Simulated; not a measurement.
**Geometry relaxation of NaYbS2 (part 1 of 3)**

The run: geometry relaxation of NaYbS2 (R-3m, 4 atoms in the cell). Method and program: DFT r2SCAN + rVV10+U, scalar-relativistic, plane waves, PAW, Ueff = 4 eV on Yb f, spin-polarised.

It belongs to a series of runs on one base structure; here: volume 21.867 Å³/atom. Figures and captions count atoms from 1; the log counts them from 0 in places.

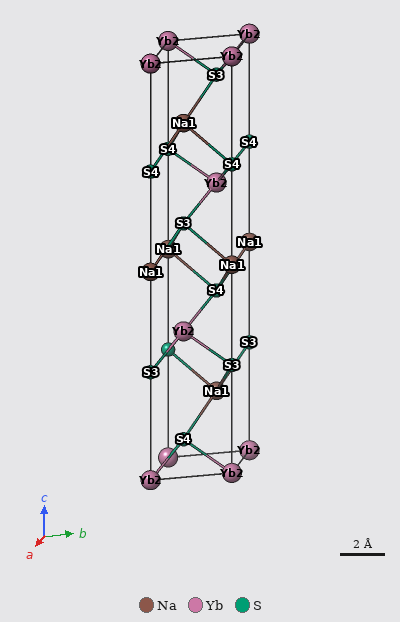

*The starting structure (ball-and-stick view of the cell 3 times as large as that of the calculation, set on its symmetry axes, seen slightly off an axis; atoms are numbered from 1 in the order of the input). An atom can appear more than once, as a periodic image.*

Near neighbours in the periodic cell (some may lie outside the picture): Na has 6 S at 2.91 Å; Yb has 6 S at 2.69 Å; S has 3 Na at 2.91 Å and 3 Yb at 2.69 Å.

The input:
```yaml
crystal:
  lattice:
    - [1.9563539232, 1.1295014641, 6.5973006933]
    - [-1.9563539232, 1.1295014641, 6.5973006933]
    - [0.0, -2.2590029285, 6.5973006932]
  atoms:
    - { symbol: Na, position: [0.5, 0.5, 0.5] }
    - { symbol: Yb, position: [0.0, 0.0, 0.0], spin: 1.04 }
    - { symbol: S, position: [0.2591069383, 0.2591069383, 0.2591069383] }
    - { symbol: S, position: [0.7408930617, 0.7408930617, 0.7408930617] }
basis:
  ecutwfc: 500
  ecutrho_ratio: 4
kpoints:
  mp_grid: { grid: [8, 8, 8] }
hamiltonian:
  xc: r2scan
  dispersion: rvv10
  hubbard:
    sites:
      - { species: Yb, l: f, u_eff: 4.0, starting_ns: start.occupation_matrices }
    ns_hold: { iters: 6 }
scf:
  occupations: { method: gaussian, width: 0.05 }
  lower_state_search: "off"
output:
  forces: true
  stress: true
  eigenvalues: true
  populations: true
magnetization:
  spin_polarized: true
relax:
  f_tol: 0.01
  max_steps: 40
  cell: { stress_tol: 0.1, fix: [volume] }
```

Launched with:
```bash
dft run input.yaml --threads 4 --pin off --max-ram 6144MiB --backend cpu --events-out ev --progress --plain --runs-dir out
```

What the program printed:
```
basis.fft_grid_basis auto: the FFT boxes are laid along the combinations [[1, 0, -1], [0, 1, -1], [0, 0, 1]] of the cell's own vectors, 3.913, 3.913 and 6.973 Å long. The dense box has 30×30×54 points. Along the cell's own vectors, as sized, it would have 54×54×54, 3.24 times as many. Of the 12 symmetry operations that the crystal satisfies within crystal.symmetry.tolerance (time reversal apart; of a slab, those that keep its plane) the dense box along the cell's own vectors carries 12, and the one as laid loses 8 of those. basis.fft_grid_basis: typed keeps the cell's own vectors: state it where this run's energies or levels are differenced outside the engine with another run's, or held beside a run that keeps those vectors.
Na: projections on atomic orbitals take those of the free atom [He] 2s2 2p6 3s1, of charge +0.00 (hamiltonian.pseudopotentials.projection_atoms); the dataset's partial waves leave at most 1.8e-8 of an orbital's norm unspanned inside its sphere
Yb: projections on atomic orbitals take those of the free atom [Kr 4d10] 4f14 5s2 5p6 5d0 6s2, of charge +0.00 (hamiltonian.pseudopotentials.projection_atoms); the dataset's partial waves leave at most 1.5e-4 of an orbital's norm unspanned inside its sphere
S: projections on atomic orbitals take those of the free atom [Ne] 3s2 3p4, of charge +0.00 (hamiltonian.pseudopotentials.projection_atoms); the dataset's partial waves leave at most 1.6e-7 of an orbital's norm unspanned inside its sphere
hamiltonian.hubbard.sites[].starting_ns: atoms 1 take their starting occupation matrices from start.occupation_matrices, whose run converged (SHA-256 )
Engine: dft, aarch64-unknown-linux-gnu
Pseudopotentials: kind: paw
Pseudopotential: Na, paw, valence charge 9, recommended cutoff 500 eV (meta_gga), Na.paw
Pseudopotential: Yb, paw, valence charge 24, recommended cutoff 500 eV (meta_gga), Yb.paw
Pseudopotential: S, paw, valence charge 6, recommended cutoff 500 eV (meta_gga), S.paw
Functional definition: r2SCAN+rVV10
  parameter k0 = 0.174
  parameter k1 = 0.065
  parameter a1 = 4.9479
  exchange = r2scan_x(k0 = k0, k1 = k1, a1 = a1)
  correlation = r2scan_c + rvv10(11.95, 0.0093)
Crystal: 4 atoms, lattice volume = 87.469 Å³
Basis set: ecut = 500 eV, 2209 PW (Γ), FFT grids on a1−a3, a2−a3, a3, exchange–correlation on 120×120×216 points (64 copies of the dense FFT grid, shifted against one another)
Bands: 28, of which v1, the nominal top of the filled ones, is band 23 counted from 1 (22 counted from 0)
Symmetry: 12 space group operations
Space group: R-3m (ITA 166), of the structure as read, at distance tolerance 4.4e-5 Å
Magnetic group: BNS 166.97 (UNI 1327), of the structure as read, at distance tolerance 4.4e-5 Å
k-points: 65 of 512
Non-local potential: Na, projectors of the file, l = 0: 3, l = 1: 2, l = 2: 1
Non-local potential: Yb, projectors of the file, l = 0: 3, l = 1: 2, l = 2: 2, l = 3: 3
Non-local potential: S, projectors of the file, l = 0: 2, l = 1: 2, l = 2: 2
PAW form: soft (Blöchl's): semilocal exchange-correlation on the pseudo side does not see the compensation charge
rVV10 density: all electrons in the spheres
PAW frozen core: Na, regenerated for the run's functional (the file was generated under x = pbe(κ = 0.804, μ = 0.2195149727645171), c = pbe(β = 0.06672455060314922))
PAW frozen core: Yb, regenerated for the run's functional (the file was generated under x = pbe(κ = 0.804, μ = 0.2195149727645171), c = pbe(β = 0.06672455060314922))
PAW frozen core: S, regenerated for the run's functional (the file was generated under x = pbe(κ = 0.804, μ = 0.2195149727645171), c = pbe(β = 0.06672455060314922))
PAW one-centre angular grid: Na, 302 points (default); XC on 339 of its mesh's 2595 points in the sphere
PAW one-centre angular grid: Yb, 2702 points (default); XC on 160 Gauss nodes
PAW one-centre angular grid: S, 302 points (default); XC on 160 Gauss nodes
Initial density: superposition of atomic densities (chi_scale 0.1, normalization cell, long waves kept (reshape's long-wave potential 0.14 eV rms))
Starting moments: Σ|m| = 1.04 μB on 1 of 4 sites
Initial wavefunctions: pseudopotential atomic-orbital guess
Functional: x = r2scan, c = r2scan + rvv10(b = 11.95, C = 0.0093); τ floored in thin density (d = 2e-4 eV/Å³)
SCF iter   1: F=—  HF=-17109.651594 eV  |F-HF|=—  |Δ(HF+E_count)|=         —  Δρ=5.01e-2 (↑2.63e-2 ↓5.01e-2)  dr2=5.54e0  dr2_τ=1.86e-2  dr2_m=2.33e-1  M=1.000 μB ∫|m|=1.043 μB  β_m=1.00  ethr=3.10e-3  ⟨swp⟩=5.8  Hψ=14111  notcnv=0
preconditioner: auto → Resta (q_TF=auto, 2.442 Å⁻¹)  ε∞=7.0  [insulator: Δε(μ)=2.623 eV  Ē_g=8.717 eV  σ=0.050 eV  W_gap=1.00  n_scr=28 (ndim 8)  ℏωp=21.4 eV  f_vac=0.000  D(μ)=0.00/eV (n_scr^D=0)  ε∞_Penn≈7.0]
spin=Collinear: Resta preconditioning applied to the charge; magnetization (m = ρ↑ − ρ↓) channel mixes plain (no charge-response kernel on spin).
SCF iter   2: F=—  HF=-17109.088700 eV  |F-HF|=—  |Δ(HF+E_count)|=   5.63e-1  Δρ=2.02e-2 (↑1.99e-2 ↓2.02e-2)  dr2=2.03e0  dr2_τ=9.47e-3  dr2_m=1.09e-3  M=1.000 μB ∫|m|=1.040 μB  β_m=0.30  ethr=3.10e-3  ⟨swp⟩=3.6  Hψ=8412  notcnv=0  defer=164  κ⁻¹=1.0e0(r=1)
SCF iter   3: F=—  HF=-17108.911297 eV  |F-HF|=—  |Δ(HF+E_count)|=   1.77e-1  Δρ=8.59e-3 (↑8.59e-3 ↓7.55e-3)  dr2=3.54e-1  dr2_τ=3.21e-3  dr2_m=1.02e-3  M=1.000 μB ∫|m|=1.031 μB  β_m=0.30  ethr=3.10e-3  ⟨swp⟩=2.9  Hψ=7744  notcnv=0  defer=157  κ⁻¹=6.1e-2(r=2)
SCF iter   4: F=—  HF=-17108.940721 eV  |F-HF|=—  |Δ(HF+E_count)|=   2.94e-2  Δρ=5.36e-3 (↑4.29e-3 ↓5.36e-3)  dr2=5.30e-2  dr2_τ=1.09e-3  dr2_m=2.51e-3  M=1.000 μB ∫|m|=1.028 μB  β_m=0.30  ethr=7.87e-4  ⟨swp⟩=3.7  Hψ=8024  notcnv=0  defer=158  κ⁻¹=2.9e-3(r=3)
SCF iter   5: F=—  HF=-17109.003857 eV  |F-HF|=—  |Δ(HF+E_count)|=   6.31e-2  Δρ=2.67e-3 (↑1.28e-3 ↓2.67e-3)  dr2=7.01e-3  dr2_τ=1.99e-4  dr2_m=1.79e-3  M=1.000 μB ∫|m|=1.027 μB  β_m=0.30  ethr=1.18e-4  ⟨swp⟩=2.2  Hψ=7342  notcnv=0  defer=150  κ⁻¹=1.1e-4(r=4)
SCF iter   6: F=—  HF=-17109.027533 eV  |F-HF|=—  |Δ(HF+E_count)|=   2.37e-2  Δρ=3.71e-3 (↑8.47e-4 ↓3.71e-3)  dr2=1.62e-2  dr2_τ=8.15e-5  dr2_m=2.32e-3  M=1.000 μB ∫|m|=1.026 μB  β_m=0.30  ethr=1.56e-5  ⟨swp⟩=2.1  Hψ=7493  notcnv=0  defer=150  κ⁻¹=5.5e-5(r=5)
SCF iter   7: F=—  HF=-17109.036375 eV  |F-HF|=—  |Δ(HF+E_count)|=   8.84e-3  Δρ=1.30e-3 (↑1.30e-3 ↓1.18e-3)  dr2=4.87e-3  dr2_τ=7.34e-5  dr2_m=2.75e-5  M=1.000 μB ∫|m|=1.026 μB  β_m=1.00  ethr=1.56e-5  ⟨swp⟩=2.4  Hψ=7508  notcnv=0  defer=140  κ⁻¹=3.9e-6(r=6)
Mixer restart at iter 7: flushing history
SCF iter   8: F=-17109.048705 eV  HF=-17109.044066 eV  |F-HF|=4.64e-3  |Δ(HF+E_count)|=         —  Δρ=1.23e-3 (↑1.11e-3 ↓1.23e-3)  dr2=4.62e-3  dr2_τ=8.88e-6  dr2_m=6.08e-6  M=1.000 μB ∫|m|=1.027 μB  β_m=1.00  ethr=1.08e-5  ⟨swp⟩=2.0  Hψ=4735  notcnv=0  defer=140
SCF iter   9: F=-17109.051110 eV  HF=-17109.047677 eV  |F-HF|=3.43e-3  |Δ(HF+E_count)|=   3.61e-3  Δρ=7.15e-4 (↑7.15e-4 ↓4.72e-4)  dr2=1.28e-3  dr2_τ=4.82e-6  dr2_m=1.31e-5  M=1.000 μB ∫|m|=1.027 μB  β_m=0.30  ethr=1.03e-5  ⟨swp⟩=2.0  Hψ=5320  notcnv=0  defer=140  κ⁻¹=1.0e0(r=1)
SCF iter  10: F=-17109.051481 eV  HF=-17109.049771 eV  |F-HF|=1.71e-3  |Δ(HF+E_count)|=   2.09e-3  Δρ=4.10e-4 (↑4.10e-4 ↓3.12e-4)  dr2=5.03e-4  dr2_τ=2.04e-6  dr2_m=3.04e-6  M=1.000 μB ∫|m|=1.027 μB  β_m=0.30  ethr=2.83e-6  ⟨swp⟩=2.0  Hψ=6394  notcnv=0  defer=140  κ⁻¹=2.6e-2(r=2)
SCF iter  11: F=-17109.051621 eV  HF=-17109.050745 eV  |F-HF|=8.75e-4  |Δ(HF+E_count)|=   9.75e-4  Δρ=2.43e-4 (↑2.43e-4 ↓2.16e-4)  dr2=2.18e-4  dr2_τ=7.39e-7  dr2_m=1.35e-6  M=1.000 μB ∫|m|=1.027 μB  β_m=1.00  ethr=1.12e-6  ⟨swp⟩=2.1  Hψ=5757  notcnv=0  defer=140  κ⁻¹=4.7e-4(r=3)
SCF iter  12: F=-17109.051443 eV  HF=-17109.051256 eV  |F-HF|=1.87e-4  |Δ(HF+E_count)|=   5.10e-4  Δρ=4.43e-4 (↑1.83e-4 ↓4.43e-4)  dr2=3.08e-4  dr2_τ=3.66e-6  dr2_m=1.39e-5  M=1.000 μB ∫|m|=1.026 μB  β_m=0.30  ethr=4.84e-7  ⟨swp⟩=2.0  Hψ=6945  notcnv=0  defer=140  κ⁻¹=3.5e-5(r=4)
SCF iter  13: F=-17109.051717 eV  HF=-17109.051460 eV  |F-HF|=2.57e-4  |Δ(HF+E_count)|=   2.05e-4  Δρ=8.17e-5 (↑6.03e-5 ↓8.17e-5)  dr2=1.15e-5  dr2_τ=6.17e-7  dr2_m=2.09e-7  M=1.000 μB ∫|m|=1.026 μB  β_m=1.00  ethr=4.84e-7  ⟨swp⟩=2.0  Hψ=6565  notcnv=0  defer=140  κ⁻¹=2.7e-5(r=5)
SCF iter  14: F=-17109.051733 eV  HF=-17109.051601 eV  |F-HF|=1.32e-4  |Δ(HF+E_count)|=   1.40e-4  Δρ=5.68e-5 (↑5.68e-5 ↓4.04e-5)  dr2=6.41e-6  dr2_τ=6.34e-8  dr2_m=9.59e-8  M=1.000 μB ∫|m|=1.026 μB  β_m=1.00  ethr=2.55e-8  ⟨swp⟩=2.0  Hψ=5609  notcnv=0  defer=140  κ⁻¹=4.5e-6(r=6)
SCF iter  15: F=-17109.051746 eV  HF=-17109.051670 eV  |F-HF|=7.67e-5  |Δ(HF+E_count)|=   6.92e-5  Δρ=2.83e-5 (↑2.83e-5 ↓1.96e-5)  dr2=1.43e-7  dr2_τ=1.82e-8  dr2_m=4.18e-7  M=1.000 μB ∫|m|=1.026 μB  β_m=1.20  ethr=1.42e-8  ⟨swp⟩=2.0  Hψ=4714  notcnv=0  defer=140
Mixer restart at iter 15: flushing history
spin-set hold released at iteration 15 (settled: charge residual and site-moment steps within their bounds): the magnetisation degrees of freedom join the quasi-Newton model from the next iteration; the mixer history was flushed
SCF iter  16: F=-17109.051752 eV  HF=-17109.051707 eV  |F-HF|=4.51e-5  |Δ(HF+E_count)|=   3.69e-5  Δρ=2.11e-5 (↑5.88e-6 ↓2.11e-5)  dr2=7.28e-7  dr2_τ=5.66e-9  dr2_m=9.77e-8  M=1.000 μB ∫|m|=1.026 μB  β_m=1.20  ethr=2.22e-10  ⟨swp⟩=12.2  Hψ=20754  notcnv=0  κ⁻¹=1.0e0(r=1)
SCF iter  17: F=-17109.051753 eV  HF=-17109.051715 eV  |F-HF|=3.81e-5  |Δ(HF+E_count)|=   8.13e-6  Δρ=2.13e-5 (↑5.52e-6 ↓2.13e-5)  dr2=8.73e-7  dr2_τ=5.04e-9  dr2_m=7.79e-8  M=1.000 μB ∫|m|=1.026 μB  β_m=1.20  ethr=3.17e-10  ⟨swp⟩=2.0  Hψ=5617  notcnv=0  κ⁻¹=3.2e-3(r=2)
SCF iter  18: F=-17109.051759 eV  HF=-17109.051760 eV  |F-HF|=8.06e-7  |Δ(HF+E_count)|=   4.49e-5  Δρ=2.25e-5 (↑1.17e-5 ↓2.25e-5)  dr2=1.32e-6  dr2_τ=4.69e-9  dr2_m=3.31e-8  M=1.000 μB ∫|m|=1.026 μB  β_m=1.20  ethr=3.17e-10  ⟨swp⟩=3.0  Hψ=9350  notcnv=0  κ⁻¹=2.0e-4(r=3)
SCF iter  19: F=-17109.051760 eV  HF=-17109.051759 eV  |F-HF|=4.21e-7  |Δ(HF+E_count)|=   5.97e-7  Δρ=4.96e-6 (↑4.96e-6 ↓4.47e-6)  dr2=8.42e-8  dr2_τ=1.46e-9  dr2_m=1.54e-9  M=1.000 μB ∫|m|=1.026 μB  β_m=1.20  ethr=2.22e-10  ⟨swp⟩=5.0  Hψ=17817  notcnv=0  κ⁻¹=1.7e-4(r=4)
SCF iter  20: F=-17109.051760 eV  HF=-17109.051759 eV  |F-HF|=3.38e-7  |Δ(HF+E_count)|=   1.05e-7  Δρ=3.84e-6 (↑3.84e-6 ↓3.75e-6)  dr2=4.48e-8  dr2_τ=3.33e-10  dr2_m=2.18e-10  M=1.000 μB ∫|m|=1.026 μB  β_m=1.20  ethr=1.87e-10  ⟨swp⟩=4.4  Hψ=11896  notcnv=0  κ⁻¹=1.5e-4(r=5)
SCF iter  21: F=-17109.051760 eV  HF=-17109.051760 eV  |F-HF|=1.71e-8  |Δ(HF+E_count)|=   3.74e-7  Δρ=6.70e-6 (↑2.66e-6 ↓6.70e-6)  dr2=6.01e-8  dr2_τ=3.17e-10  dr2_m=3.63e-9  M=1.000 μB ∫|m|=1.026 μB  ethr=9.95e-11  ⟨swp⟩=5.0  Hψ=15103  notcnv=0
SCF 1 converged in 21 iterations: F = -17109.051760 eV  dr2 = 6.01e-8
  greatest PAW one-centre occupation: 1.000 electrons in one spin orbital (limit 2), on the Na atom at site 0 (counted from 0), in its partial waves of l = 0
relax step   1: F+E_penalty+E_count = -17109.05175957 eV  Δ(F+E_penalty+E_count) = +0.000e0 eV  max|allowed force component| = 6.773e-2 eV/Å  Δτ_max = 0.0000 Å  P = -0.767 GPa  Ω = 87.469 Å³  fix = [volume]  reactions: volume -0.767 GPa  (21 SCF iters, dr2 threshold 1.00e-7 eV, accepted)
rVV10 density: all electrons in the spheres
Initial density: handed on by an earlier stage of this run
Starting moments: Σ|m| = 1.04 μB on 1 of 4 sites; this step starts from the density that it was given
Initial wavefunctions: those handed on with the density
iter 1 solved again at ethr=2.55e-6 eV; its pass at ethr=3.10e-3 eV (dr2=1.15e-3 eV) is discarded
SCF iter   1: F=—  HF=-17109.052327 eV  |F-HF|=—  |Δ(HF+E_count)|=         —  Δρ=3.25e-4 (↑2.62e-4 ↓3.25e-4)  dr2=1.17e-3  dr2_τ=4.85e-4  dr2_m=5.42e-6  M=1.000 μB ∫|m|=1.026 μB  β_m=1.20  ethr=2.55e-6  ⟨swp⟩=2.9  Hψ=18827  notcnv=0
preconditioner: auto → Resta (q_TF=auto, 2.442 Å⁻¹)  ε∞=3.7  [insulator: Δε(μ)=0.654 eV  Ē_g=15.527 eV  σ=0.050 eV  W_gap=1.00  n_scr=28 (ndim 8)  ℏωp=25.4 eV  f_vac=0.033  D(μ)=0.00/eV (n_scr^D=0)  ε∞_Penn≈3.7]
spin=Collinear: Resta preconditioning applied to the charge; magnetization (m = ρ↑ − ρ↓) channel mixes plain (no charge-response kernel on spin).
SCF iter   2: F=—  HF=-17109.051979 eV  |F-HF|=—  |Δ(HF+E_count)|=   3.48e-4  Δρ=2.05e-4 (↑1.85e-4 ↓2.05e-4)  dr2=3.85e-4  dr2_τ=1.19e-6  dr2_m=3.69e-6  M=1.000 μB ∫|m|=1.026 μB  β_m=1.20  ethr=2.55e-6  ⟨swp⟩=2.0  Hψ=6142  notcnv=0  κ⁻¹=1.0e0(r=1)
SCF iter   3: F=—  HF=-17109.051909 eV  |F-HF|=—  |Δ(HF+E_count)|=   7.03e-5  Δρ=1.12e-4 (↑1.12e-4 ↓1.11e-4)  dr2=1.06e-4  dr2_τ=4.12e-7  dr2_m=8.75e-7  M=1.000 μB ∫|m|=1.026 μB  β_m=1.20  ethr=8.55e-7  ⟨swp⟩=2.4  Hψ=5120  notcnv=0  κ⁻¹=1.0e-1(r=2)
SCF iter   4: F=—  HF=-17109.051894 eV  |F-HF|=—  |Δ(HF+E_count)|=   1.50e-5  Δρ=7.14e-5 (↑4.77e-5 ↓7.14e-5)  dr2=1.02e-5  dr2_τ=6.23e-8  dr2_m=6.16e-7  M=1.000 μB ∫|m|=1.026 μB  β_m=1.20  ethr=2.37e-7  ⟨swp⟩=2.0  Hψ=4376  notcnv=0  κ⁻¹=1.5e-2(r=3)
SCF iter   5: F=—  HF=-17109.051893 eV  |F-HF|=—  |Δ(HF+E_count)|=   4.91e-7  Δρ=3.65e-5 (↑3.62e-5 ↓3.65e-5)  dr2=4.80e-6  dr2_τ=1.53e-8  dr2_m=1.99e-10  M=1.000 μB ∫|m|=1.026 μB  β_m=1.20  ethr=2.26e-8  ⟨swp⟩=1.0  Hψ=3641  notcnv=0  κ⁻¹=1.1e-3(r=4)
SCF iter   6: F=—  HF=-17109.051893 eV  |F-HF|=—  |Δ(HF+E_count)|=   4.14e-7  Δρ=8.72e-6 (↑8.38e-6 ↓8.72e-6)  dr2=1.89e-7  dr2_τ=3.31e-9  dr2_m=1.69e-9  M=1.000 μB ∫|m|=1.026 μB  β_m=1.20  ethr=1.07e-8  ⟨swp⟩=2.0  Hψ=5506  notcnv=0  κ⁻¹=6.9e-5(r=5)
SCF iter   7: F=-17109.051893 eV  HF=-17109.051893 eV  |F-HF|=1.24e-8  |Δ(HF+E_count)|=   2.17e-8  Δρ=5.99e-6 (↑5.86e-6 ↓5.99e-6)  dr2=9.92e-8  dr2_τ=9.06e-10  dr2_m=3.18e-10  M=1.000 μB ∫|m|=1.026 μB  ethr=4.20e-10  ⟨swp⟩=2.4  Hψ=12272  notcnv=0
SCF 2 converged in 7 iterations: F = -17109.051893 eV  dr2 = 9.92e-8
relax step   2: F+E_penalty+E_count = -17109.05189289 eV  Δ(F+E_penalty+E_count) = -1.333e-4 eV  max|allowed force component| = 7.167e-2 eV/Å  Δτ_max = 0.0155 Å  P = -1.140 GPa  Ω = 87.469 Å³  energy of the carried Pulay correction = +2.753e-18 eV  fix = [volume]  reactions: volume -1.140 GPa  (7 SCF iters, dr2 threshold 2.87e-7 eV, accepted)
Basis set: ecut = 500 eV, 2207 PW (Γ), FFT grids on a1−a3, a2−a3, a3, exchange–correlation on 120×120×216 points (64 copies of the dense FFT grid, shifted against one another)
rVV10 density: all electrons in the spheres
iter 1 solved again at ethr=5.23e-7 eV; its pass at ethr=3.10e-3 eV (dr2=2.35e-4 eV) is discarded
```

Timing: a run of the calculation behind this (4 atoms in its input) needed 1.9 min on 4 threads of Arm Neoverse V1, with a peak memory of 1.1 GiB. The host was shared with other jobs. The program was a development build.
